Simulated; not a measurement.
# RbW: candidate structures, part 3 of 4

Which of 2 starting structures gives the lowest energy for RbW? Each is relaxed alike.

DFT PBE, scalar-relativistic, plane waves, PAW.

## (7) Rough relaxation on the coarse mesh (candidate B)

input.yaml

```yaml
crystal:
  lattice:
    - [4.4568846853, 0.0, 0.0]
    - [0.0, 4.4568846853, 0.0]
    - [0.0, 0.0, 6.1060594104]
  atoms:
    - { symbol: Rb, position: [0.0, 0.0, 0.0] }
    - { symbol: Rb, position: [0.5, 0.5, 0.0] }
    - { symbol: W, position: [0.0, 0.5, 0.2602] }
    - { symbol: W, position: [0.5, 0.0, 0.7398] }
basis:
  ecutwfc: 420
kpoints:
  mp_grid: { grid: [4, 4, 4] }
hamiltonian:
  xc: pbe
scf:
  occupations: { method: gaussian, width: 0.1 }
  lower_state_search: "off"
output:
  forces: true
  stress: true
  eigenvalues: true
relax:
  adjacent_minimum: "off"
  f_tol: 0.04
  max_steps: 70
  cell: { stress_tol: 0.4 }
```

Command:

```sh
$ dft run input.yaml --threads 1 --pin off --max-ram 2560MiB --backend cpu --events-out ev --progress --plain --runs-dir out
```

The log of the run:

```text
Warning: RAYON_NUM_THREADS=1 ignored (pool sized by the plan → 1); use --threads N
Engine: dft, aarch64-unknown-linux-gnu
Pseudopotentials: kind: paw
Pseudopotential: Rb, paw, valence charge 9, recommended cutoff 420 eV (normal), Rb.paw
Pseudopotential: W, paw, valence charge 14, recommended cutoff 420 eV (normal), W.paw
Functional definition: PBE
  parameter kappa = 0.804
  parameter beta = 0.06672455060314922
  exchange = pbe_x(kappa = kappa, mu = beta*pi^2/3)
  correlation = pbe_c(beta = beta)
Crystal: 4 atoms, lattice volume = 121.290 Å³
Basis set: ecut = 420 eV, 2421 PW (Γ), exchange–correlation on 60×60×90 points (8 copies of the dense FFT grid, shifted against one another)
Bands: 28, of which v1, the nominal top of the filled ones, is band 23 counted from 1 (22 counted from 0)
Symmetry: 16 space group operations
Space group: P4/nmm (ITA 129), of the structure as read, at distance tolerance 5.0e-5 Å
k-points: 18 of 64
Non-local potential: Rb, projectors of the file, l = 0: 3, l = 1: 2, l = 2: 2
Non-local potential: W, projectors of the file, l = 0: 3, l = 1: 2, l = 2: 2, l = 3: 1
PAW form: soft (Blöchl's): semilocal exchange-correlation on the pseudo side does not see the compensation charge
PAW one-centre angular grid: Rb, 110 points (default); XC on 64 Gauss nodes
PAW one-centre angular grid: W, 590 points (default); XC on 64 Gauss nodes
Initial density: superposition of atomic densities (neutral atoms: chi_scale 0, normalization atom), corrected by the library's trained network
Initial wavefunctions: pseudopotential atomic-orbital guess
Functional: x = pbe(κ = 0.804, μ = 0.2195149727645171), c = pbe(β = 0.06672455060314922)
SCF iter   1: F=—  HF=-27284.019801 eV  |F-HF|=—  |Δ(HF+E_count)|=         —  Δρ=2.02e-2  dr2=1.88e0  ethr=1.77e-3  ⟨swp⟩=6.1  Hψ=2484  notcnv=0
preconditioner: auto → Kerker (q_TF=auto, 2.321 Å⁻¹)  [metal: Δε(μ)=0.034 eV  Ē_g=6.903 eV  σ=0.100 eV  W_gap=0.19  n_scr=28 (ndim 8)  ℏωp=17.2 eV  f_vac=0.002  D(μ)=13.37/eV (n_scr^D=188)]
SCF iter   2: F=—  HF=-27283.779927 eV  |F-HF|=—  |Δ(HF+E_count)|=   2.40e-1  Δρ=9.62e-3  dr2=5.48e-1  ethr=1.77e-3  ⟨swp⟩=2.1  Hψ=745  notcnv=0
SCF iter   3: F=—  HF=-27283.689068 eV  |F-HF|=—  |Δ(HF+E_count)|=   9.09e-2  Δρ=2.80e-3  dr2=1.98e-2  ethr=1.19e-3  ⟨swp⟩=2.3  Hψ=730  notcnv=0
SCF iter   4: F=—  HF=-27283.685223 eV  |F-HF|=—  |Δ(HF+E_count)|=   3.84e-3  Δρ=8.43e-4  dr2=1.66e-3  ethr=4.32e-5  ⟨swp⟩=2.0  Hψ=624  notcnv=0
SCF iter   5: F=—  HF=-27283.685060 eV  |F-HF|=—  |Δ(HF+E_count)|=   1.63e-4  Δρ=3.73e-4  dr2=2.23e-4  ethr=3.62e-6  ⟨swp⟩=2.0  Hψ=625  notcnv=0
SCF iter   6: F=—  HF=-27283.685065 eV  |F-HF|=—  |Δ(HF+E_count)|=   4.77e-6  Δρ=1.11e-4  dr2=2.17e-5  ethr=4.84e-7  ⟨swp⟩=2.1  Hψ=631  notcnv=0
SCF iter   7: F=—  HF=-27283.685032 eV  |F-HF|=—  |Δ(HF+E_count)|=   3.27e-5  Δρ=3.27e-5  dr2=1.07e-6  ethr=4.72e-8  ⟨swp⟩=2.1  Hψ=657  notcnv=0
SCF iter   8: F=-27283.685033 eV  HF=-27283.685033 eV  |F-HF|=1.82e-8  |Δ(HF+E_count)|=   6.14e-7  Δρ=6.03e-6  dr2=6.86e-8  ethr=2.17e-10  ⟨swp⟩=6.6  Hψ=2429  notcnv=0
SCF 1 converged in 8 iterations: F = -27283.685033 eV  dr2 = 6.86e-8
relax step   1: F+E_penalty+E_count = -27283.68503307 eV  Δ(F+E_penalty+E_count) = +0.000e0 eV  max|allowed force component| = 3.723e0 eV/Å  Δτ_max = 0.0000 Å  P = +4.373 GPa  Ω = 121.290 Å³  (8 SCF iters, dr2 threshold 1.00e-7 eV, accepted)
Crystal: 4 atoms, lattice volume = 122.739 Å³
Initial density: handed on by an earlier stage of this run
Initial wavefunctions: those handed on with the density
iter 1 solved again at ethr=4.00e-4 eV; its pass at ethr=3.10e-3 eV (dr2=1.84e-1 eV) is discarded
SCF iter   1: F=—  HF=-27285.255871 eV  |F-HF|=—  |Δ(HF+E_count)|=         —  Δρ=1.64e-2  dr2=1.85e-1  ethr=4.00e-4  ⟨swp⟩=1.0  Hψ=2553  notcnv=0
preconditioner: auto → Kerker (q_TF=auto, 2.317 Å⁻¹)  [metal: Δε(μ)=0.036 eV  Ē_g=6.508 eV  σ=0.100 eV  W_gap=0.20  n_scr=28 (ndim 8)  ℏωp=17.1 eV  f_vac=0.000  D(μ)=16.04/eV (n_scr^D=228)]
SCF iter   2: F=—  HF=-27285.239569 eV  |F-HF|=—  |Δ(HF+E_count)|=   1.63e-2  Δρ=8.45e-3  dr2=4.14e-2  ethr=4.00e-4  ⟨swp⟩=1.1  Hψ=505  notcnv=0
SCF iter   3: F=—  HF=-27285.238201 eV  |F-HF|=—  |Δ(HF+E_count)|=   1.37e-3  Δρ=1.77e-3  dr2=2.98e-3  ethr=9.01e-5  ⟨swp⟩=2.9  Hψ=874  notcnv=0
SCF iter   4: F=—  HF=-27285.238592 eV  |F-HF|=—  |Δ(HF+E_count)|=   3.91e-4  Δρ=4.93e-4  dr2=5.56e-4  ethr=6.48e-6  ⟨swp⟩=2.5  Hψ=788  notcnv=0
SCF iter   5: F=—  HF=-27285.238628 eV  |F-HF|=—  |Δ(HF+E_count)|=   3.63e-5  Δρ=1.45e-4  dr2=5.63e-5  ethr=1.21e-6  ⟨swp⟩=2.0  Hψ=571  notcnv=0
SCF iter   6: F=—  HF=-27285.238601 eV  |F-HF|=—  |Δ(HF+E_count)|=   2.71e-5  Δρ=4.77e-5  dr2=4.30e-6  ethr=1.22e-7  ⟨swp⟩=2.0  Hψ=619  notcnv=0
SCF iter   7: F=-27285.238603 eV  HF=-27285.238602 eV  |F-HF|=1.46e-7  |Δ(HF+E_count)|=   1.42e-6  Δρ=1.22e-5  dr2=2.77e-7  ethr=8.70e-10  ⟨swp⟩=4.3  Hψ=2225  notcnv=0
SCF 2 converged in 7 iterations: F = -27285.238603 eV  dr2 = 2.77e-7
relax step   2: F+E_penalty+E_count = -27285.23860256 eV  Δ(F+E_penalty+E_count) = -1.554e0 eV  max|allowed force component| = 4.153e0 eV/Å  Δτ_max = 0.1949 Å  P = +2.009 GPa  Ω = 122.739 Å³  energy of the carried Pulay correction = -1.102e-4 eV  (7 SCF iters, dr2 threshold 4.00e-7 eV, accepted)
Crystal: 4 atoms, lattice volume = 123.819 Å³
Basis set: ecut = 420 eV, 2437 PW (Γ), exchange–correlation on 60×60×90 points (8 copies of the dense FFT grid, shifted against one another)
iter 1 solved again at ethr=4.02e-4 eV; its pass at ethr=3.10e-3 eV (dr2=1.85e-1 eV) is discarded
SCF iter   1: F=—  HF=-27287.068579 eV  |F-HF|=—  |Δ(HF+E_count)|=         —  Δρ=1.49e-2  dr2=1.90e-1  ethr=4.02e-4  ⟨swp⟩=1.0  Hψ=2473  notcnv=0
preconditioner: auto → Kerker (q_TF=auto, 2.313 Å⁻¹)  [metal: Δε(μ)=0.019 eV  Ē_g=6.522 eV  σ=0.100 eV  W_gap=0.11  n_scr=28 (ndim 8)  ℏωp=17.0 eV  f_vac=0.000  D(μ)=10.58/eV (n_scr^D=122)]
SCF iter   2: F=—  HF=-27287.044427 eV  |F-HF|=—  |Δ(HF+E_count)|=   2.42e-2  Δρ=7.39e-3  dr2=4.17e-2  ethr=4.02e-4  ⟨swp⟩=1.2  Hψ=510  notcnv=0
SCF iter   3: F=—  HF=-27287.041563 eV  |F-HF|=—  |Δ(HF+E_count)|=   2.86e-3  Δρ=1.77e-3  dr2=5.12e-3  ethr=9.08e-5  ⟨swp⟩=3.0  Hψ=837  notcnv=0
SCF iter   4: F=—  HF=-27287.041701 eV  |F-HF|=—  |Δ(HF+E_count)|=   1.38e-4  Δρ=5.13e-4  dr2=7.15e-4  ethr=1.11e-5  ⟨swp⟩=2.3  Hψ=654  notcnv=0
SCF iter   5: F=—  HF=-27287.041680 eV  |F-HF|=—  |Δ(HF+E_count)|=   2.12e-5  Δρ=1.71e-4  dr2=8.41e-5  ethr=1.55e-6  ⟨swp⟩=2.1  Hψ=606  notcnv=0
SCF iter   6: F=—  HF=-27287.041649 eV  |F-HF|=—  |Δ(HF+E_count)|=   3.10e-5  Δρ=5.67e-5  dr2=7.32e-6  ethr=1.83e-7  ⟨swp⟩=2.0  Hψ=613  notcnv=0
SCF iter   7: F=-27287.041652 eV  HF=-27287.041651 eV  |F-HF|=2.66e-7  |Δ(HF+E_count)|=   2.40e-6  Δρ=1.47e-5  dr2=3.81e-7  ethr=8.70e-10  ⟨swp⟩=4.2  Hψ=2139  notcnv=0
SCF 3 converged in 7 iterations: F = -27287.041652 eV  dr2 = 3.81e-7
relax step   3: F+E_penalty+E_count = -27287.04165156 eV  Δ(F+E_penalty+E_count) = -1.803e0 eV  max|allowed force component| = 4.999e0 eV/Å  Δτ_max = 0.1950 Å  P = -0.152 GPa  Ω = 123.819 Å³  energy of the carried Pulay correction = -1.914e-4 eV  (7 SCF iters, dr2 threshold 4.00e-7 eV, accepted)
[... from here on, the SCF cycles and remarks between the steps are left out ...]
relax step   4: F+E_penalty+E_count = -27289.10070534 eV  Δ(F+E_penalty+E_count) = -2.059e0 eV  max|allowed force component| = 5.461e0 eV/Å  Δτ_max = 0.1950 Å  P = -2.627 GPa  Ω = 122.739 Å³  energy of the carried Pulay correction = -1.102e-4 eV  (7 SCF iters, dr2 threshold 4.00e-7 eV, accepted)
relax step   5: F+E_penalty+E_count = -27291.20008810 eV  Δ(F+E_penalty+E_count) = -2.099e0 eV  max|allowed force component| = 5.017e0 eV/Å  Δτ_max = 0.1951 Å  P = -4.998 GPa  Ω = 121.668 Å³  energy of the carried Pulay correction = -2.886e-5 eV  (7 SCF iters, dr2 threshold 4.00e-7 eV, accepted)
relax step   6: F+E_penalty+E_count = -27293.10121266 eV  Δ(F+E_penalty+E_count) = -1.901e0 eV  max|allowed force component| = 3.656e0 eV/Å  Δτ_max = 0.1949 Å  P = -6.575 GPa  Ω = 118.763 Å³  energy of the carried Pulay correction = +1.952e-4 eV  (7 SCF iters, dr2 threshold 4.00e-7 eV, accepted)
relax step   7: F+E_penalty+E_count = -27294.78054383 eV  Δ(F+E_penalty+E_count) = -1.679e0 eV  max|allowed force component| = 2.523e0 eV/Å  Δτ_max = 0.1949 Å  P = -6.553 GPa  Ω = 113.036 Å³  energy of the carried Pulay correction = +6.533e-4 eV  (7 SCF iters, dr2 threshold 4.00e-7 eV, accepted)
relax step   8: F+E_penalty+E_count = -27295.74837444 eV  Δ(F+E_penalty+E_count) = -9.678e-1 eV  max|allowed force component| = 1.624e-1 eV/Å  Δτ_max = 0.1949 Å  P = -4.081 GPa  Ω = 105.535 Å³  energy of the carried Pulay correction = +1.289e-3 eV  (7 SCF iters, dr2 threshold 4.00e-7 eV, accepted)
relax step   9: F+E_penalty+E_count = -27295.95480382 eV  Δ(F+E_penalty+E_count) = -2.064e-1 eV  max|allowed force component| = 1.529e-1 eV/Å  Δτ_max = 0.0444 Å  P = +0.660 GPa  Ω = 98.592 Å³  energy of the carried Pulay correction = +1.915e-3 eV  (7 SCF iters, dr2 threshold 4.00e-7 eV, accepted)
relax step  10: F+E_penalty+E_count = -27295.96691713 eV  Δ(F+E_penalty+E_count) = -1.211e-2 eV  max|allowed force component| = 1.486e-1 eV/Å  Δτ_max = 0.0061 Å  P = -0.255 GPa  Ω = 100.753 Å³  energy of the carried Pulay correction = +1.716e-3 eV  (6 SCF iters, dr2 threshold 4.00e-7 eV, accepted)
relax step  11: F+E_penalty+E_count = -27295.97148426 eV  Δ(F+E_penalty+E_count) = -4.567e-3 eV  max|allowed force component| = 1.550e-1 eV/Å  Δτ_max = 0.0132 Å  P = -0.220 GPa  Ω = 100.561 Å³  energy of the carried Pulay correction = +1.734e-3 eV  (6 SCF iters, dr2 threshold 4.00e-7 eV, accepted)
relax step  12: F+E_penalty+E_count = -27295.69557229 eV  Δ(F+E_penalty+E_count) = +2.759e-1 eV  max|allowed force component| = 1.909e0 eV/Å  Δτ_max = 0.1902 Å  P = +0.911 GPa  Ω = 97.874 Å³  energy of the carried Pulay correction = +1.982e-3 eV  (7 SCF iters, dr2 threshold 4.00e-7 eV, rejected (line search))
relax step  13: F+E_penalty+E_count = -27295.97616554 eV  Δ(F+E_penalty+E_count) = -4.681e-3 eV  max|allowed force component| = 1.186e-1 eV/Å  Δτ_max = 0.0147 Å  P = -0.023 GPa  Ω = 100.127 Å³  energy of the carried Pulay correction = +1.773e-3 eV  (8 SCF iters, accepted)
relax step  14: F+E_penalty+E_count = -27295.97418579 eV  Δ(F+E_penalty+E_count) = +1.980e-3 eV  max|allowed force component| = 1.980e-1 eV/Å  Δτ_max = 0.0397 Å  P = -0.017 GPa  Ω = 99.647 Å³  energy of the carried Pulay correction = +1.817e-3 eV  (6 SCF iters, dr2 threshold 4.00e-7 eV, rejected (line search))
relax step  15: F+E_penalty+E_count = -27295.97849077 eV  Δ(F+E_penalty+E_count) = -2.325e-3 eV  max|allowed force component| = 2.111e-2 eV/Å  Δτ_max = 0.0149 Å  P = -0.008 GPa  Ω = 99.897 Å³  energy of the carried Pulay correction = +1.794e-3 eV  (7 SCF iters, accepted)
Basis set: ecut = 420 eV, 1957 PW (Γ), exchange–correlation on 54×54×90 points (8 copies of the dense FFT grid, shifted against one another)
Initial wavefunctions: pseudopotential atomic-orbital guess (no wavefunctions were taken with the density)
iter 1 solved again at ethr=3.10e-7 eV; its pass at ethr=3.10e-3 eV (dr2=1.42e-4 eV) is discarded
SCF iter   1: F=—  HF=-27295.977283 eV  |F-HF|=—  |Δ(HF+E_count)|=         —  Δρ=2.10e-4  dr2=5.29e-6  ethr=3.10e-7  ⟨swp⟩=3.2  Hψ=3725  notcnv=0
preconditioner: auto → Kerker (q_TF=auto, 2.398 Å⁻¹)  [metal: Δε(μ)=0.019 eV  Ē_g=8.129 eV  σ=0.100 eV  W_gap=0.11  n_scr=20 (ndim 8)  ℏωp=18.9 eV  f_vac=0.000  D(μ)=7.33/eV (n_scr^D=74)]
SCF iter   2: F=—  HF=-27295.977342 eV  |F-HF|=—  |Δ(HF+E_count)|=   5.86e-5  Δρ=1.10e-4  dr2=1.41e-6  ethr=1.15e-8  ⟨swp⟩=2.3  Hψ=887  notcnv=0
SCF iter   3: F=—  HF=-27295.977339 eV  |F-HF|=—  |Δ(HF+E_count)|=   2.61e-6  Δρ=4.29e-6  dr2=6.80e-9  ethr=3.07e-9  ⟨swp⟩=2.1  Hψ=871  notcnv=0
iter 4 did not close the SCF: its close was put off for the readings that it lacked (scf_convergence_deferred on its scf_iter line)
SCF iter   4: F=-27295.977339 eV  HF=-27295.977339 eV  |F-HF|=5.82e-11  |Δ(HF+E_count)|=   2.47e-9  Δρ=7.64e-7  dr2=4.11e-10  ethr=1.48e-11  ⟨swp⟩=2.1  Hψ=619  notcnv=0
iter 5 did not close the SCF: its close was put off for the readings that it lacked (scf_convergence_deferred on its scf_iter line)
SCF iter   5: F=-27295.977339 eV  HF=-27295.977339 eV  |F-HF|=3.64e-12  |Δ(HF+E_count)|=  4.73e-11  Δρ=1.12e-7  dr2=1.07e-11  ethr=1.00e-12  ⟨swp⟩=2.1  Hψ=607  notcnv=0
SCF iter   6: F=-27295.977339 eV  HF=-27295.977339 eV  |F-HF|=1.09e-11  |Δ(HF+E_count)|=    0.00e0  Δρ=2.63e-8  dr2=1.28e-12  ethr=1.00e-12  ⟨swp⟩=2.2  Hψ=1275  notcnv=0
SCF 16 converged in 6 iterations: F = -27295.977339 eV  dr2 = 1.28e-12
relax step  16: F+E_penalty+E_count = -27295.97733913 eV  Δ(F+E_penalty+E_count) = +1.152e-3 eV  max|allowed force component| = 2.110e-2 eV/Å  Δτ_max = 0.0000 Å  P = -0.015 GPa  Ω = 99.897 Å³  stress off target by 1.83e-2 GPa  SCF on the basis re-selected at this cell (its energy is not comparable with the rows above)  (6 SCF iters)
basis re-selected at this cell: Δ(F+E_penalty+E_count) = +1.152e-3 eV, ΔP = -0.007 GPa vs the last step (what re-selecting the basis moved, of the pressure what is left beyond the Pulay correction that the steps carried, after the strain that the cell walked since its last selection, with what the two solves' SCF thresholds leave and, on support functions, any second-order correction that the steps lacked; it is no measure of the basis error at this ecutwfc). The dense FFT grid was sized anew with the basis: this SCF ran on 27×27×45 points, the steps before it on 30×30×45, so part of this shift can come from that change (see relax.cell in the input reference). This SCF's stress stands 1.83e-2 GPa from its target on what of the cell is left free (relax.cell.stress_tol is 4.00e-1 GPa) and its largest allowed force component is 2.11e-2 eV/Å (relax.f_tol is 4.00e-2 eV/Å): within both
SCF converged after 6 iterations
Free energy (F): -27295.977339 eV
Harris-Foulkes:  -27295.977339 eV  (|F-HF|=1.09e-11)
Internal energy: -27295.940670 eV  (E = F + TS)
E sigma→0 (E₀):  -27295.959005 eV
Entropy (-TS):   -0.036669 eV (-9.167 meV/atom)
Fermi energy:    11.827110 eV
--- Per-component energies (eV) ---
  E_band       = -484.435502
  E_kinetic    = 1280.158449
  E_local      = -3064.746694  (includes V_loc(G=0)·N_el)
  E_nonlocal   = 354.057567
  E_hartree    = 1007.766773
  E_xc         = -790.541992
  E_vxc        = -745.901485  (∫ρ·V_xc dr)
  E_paw        = -22361.151433  (= ΣΔE_a)
  E_vpaw       = -323.536775  (= ΣTr[D̂ρ^β])
  E_aug_tail   = -0.000127  (compensation charges beyond the density's cutoff)
  E_ewald      = -3721.483215
  E_smearing   = -0.036669  (= −TS)
  E_closure    = 0.000000  (closes the sum)
  Σ components = -27295.977339   (vs F -27295.977339, Δ=0.00e0)
--- Forces (eV/Å), atoms counted from 1 ---
  atom   1  Rb     0.00000000     0.00000000     0.00000000
  atom   2  Rb     0.00000000     0.00000000    -0.00000000
  atom   3  W      0.00000000     0.00000000    -0.02109885
  atom   4  W      0.00000000     0.00000000     0.02109885
  max |Σ_I F_I| component: 0.00e0 eV/Å
--- Stress (GPa, compression-positive) ---
       -0.018314       0.000000       0.000000
        0.000000      -0.018314       0.000000
        0.000000       0.000000      -0.009540
  P = ⅓ Tr σ = -0.0154 GPa (-0.154 kbar)
--- Band table (eV; the first three rows and the last of 18) ---
  k-point 0: bands = ["-61.6687", "-61.5863", "-26.1174", "-26.1174", "-25.8717", "-25.7399", "-25.5298", "-25.5298", "-17.2712", "-15.5972", "-2.3728", "-2.3728", "-1.1116", "0.5474", "1.2581", "1.2581", "6.0684", "8.6995", "9.4375", "10.2553", "10.7613", "10.9784", "10.9784", "13.0867", "14.2653", "14.3503", "14.3503", "14.3575"]
  k-point 1: bands = ["-61.6687", "-61.5863", "-26.1174", "-26.1174", "-25.8718", "-25.7399", "-25.5298", "-25.5298", "-17.2705", "-15.5972", "-2.3740", "-2.3740", "-1.1460", "0.5429", "1.2578", "1.2578", "6.2954", "8.7464", "9.4398", "10.3830", "10.9836", "11.1174", "11.1174", "12.2466", "13.5085", "14.3609", "14.3609", "14.4603"]
  k-point 2: bands = ["-61.6687", "-61.5863", "-26.1174", "-26.1174", "-25.8718", "-25.7399", "-25.5298", "-25.5298", "-17.2698", "-15.5972", "-2.3751", "-2.3751", "-1.1796", "0.5384", "1.2574", "1.2574", "6.5461", "8.7945", "9.4422", "10.7973", "11.0820", "11.2788", "11.2788", "11.4581", "12.8218", "14.3525", "14.3525", "14.4346"]
  k-point 17: bands = ["-61.6271", "-61.6271", "-26.1996", "-26.1996", "-25.8037", "-25.8037", "-25.4721", "-25.4721", "-16.4127", "-16.4127", "-3.2999", "-3.2999", "-0.2077", "-0.2077", "1.8099", "1.8099", "8.9551", "8.9551", "9.8416", "9.8416", "11.0077", "11.0077", "13.2215", "13.2215", "13.4885", "13.4885", "14.8675", "14.8675"]
--- Relaxed structure (15 steps of the walk, 13 accepted, 1 SCFs on fresh bases) ---
  F+E_penalty+E_count = -27295.97733913 eV   max|allowed force component| = 2.110e-2 eV/Å   (the final SCF, on the basis selected at the relaxed cell)
  cell:  # Å, volume = 99.8968 Å³
    - [3.967567419544009, 6.827858460936033e-34, 0.0]
    - [6.827858460936033e-34, 3.967567419544009, 0.0]
    - [0.0, 0.0, 6.346039113877226]
  atoms:
    - { symbol: Rb, position: [4.581302482679949e-36, 1.2501654443237167e-36, -1.1719070938314971e-18] }
    - { symbol: Rb, position: [0.5, 0.5, -1.1719070938314971e-18] }
    - { symbol: W, position: [2.713966755715405e-36, 0.5, 0.48296207981561834] }
    - { symbol: W, position: [0.5, -1.5772129445265497e-36, 0.5170379201843815] }
```

Run time: 62 s. Hardware: 1 thread of Arm Neoverse V2, shared host; peak memory 0.38 GiB.

Relaxation path:

```csv
step,E - E(step 1) (eV/cell),largest force component (eV/Å),pressure (GPa),volume (Å³)
1,0.0000,3.7228,4.37,121.29
2,-1.5536,4.1535,2.01,122.74
3,-3.3566,4.9992,-0.15,123.82
4,-5.4157,5.4609,-2.63,122.74
5,-7.5151,5.0175,-5.00,121.67
6,-9.4162,3.6557,-6.57,118.76
7,-11.0955,2.5232,-6.55,113.04
8,-12.0633,0.1624,-4.08,105.53
9,-12.2698,0.1529,0.66,98.59
10,-12.2819,0.1486,-0.25,100.75
11,-12.2865,0.1550,-0.22,100.56
12,-12.0105,1.9095,0.91,97.87
13,-12.2911,0.1186,-0.02,100.13
14,-12.2892,0.1980,-0.02,99.65
15,-12.2935,0.0211,-0.01,99.90
16,-12.2923,0.0211,-0.02,99.90
```

Step 1 is the start. Step 16 repeats the geometry before it on a plane-wave basis chosen anew for that cell, so its energy need not be comparable with the rows above. Steps 12, 14 were tried and not accepted.

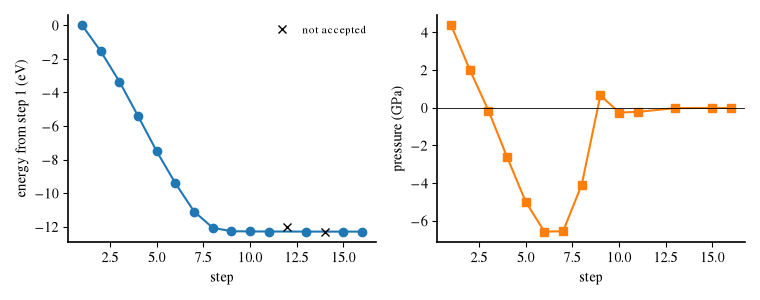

Energy and pressure along the relaxation.

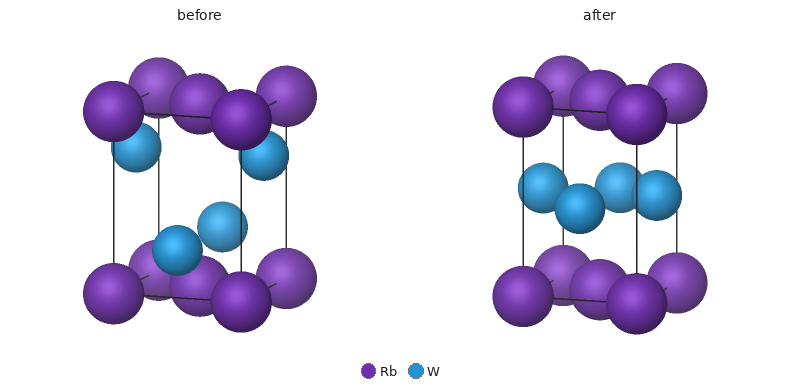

The structure before (left) and after (right) the relaxation, drawn at the same scale.

|  | before | after | change |
| --- | --- | --- | --- |
| a (Å) | 4.457 | 3.968 | -11.0 % |
| b (Å) | 4.457 | 3.968 | -11.0 % |
| c (Å) | 6.106 | 6.346 | +3.9 % |
| volume (Å³/atom) | 30.32 | 24.97 | -17.6 % |
| shortest distance (Å) | 2.737 | 2.805 | +2.5 % |
| space group (0.01 Å) | P4/nmm | P4/nmm | same |

Forces and stress were held to the start's 16 operations: a distortion of lower symmetry was not tested.

[end of part 3 of 4]
